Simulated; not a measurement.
# Where Rb sits on Pd(100)

Rb atoms on one face of a Pd(100) slab of four planes, one for every four atoms of the outermost plane. The atoms were relaxed with PBE. Deeper planes are drawn paler.

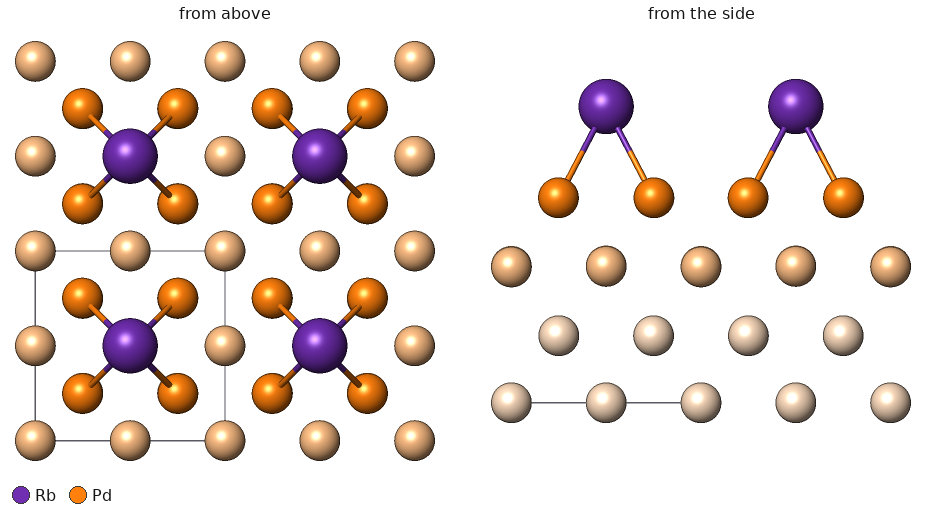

Each Rb sits in a hollow between four atoms, 2.65 Å above the outermost plane of Pd, with Rb–Pd distances of 3.29 Å. Whether another site would be lower in energy isn't told by this run.

Measured cost: 8.7 min on 4 threads of Arm Neoverse N1, shared host (relaxation of atoms and DOS, PBE, RbPd16, 17 atoms, k-mesh 6×6×1, cutoff 420 eV).
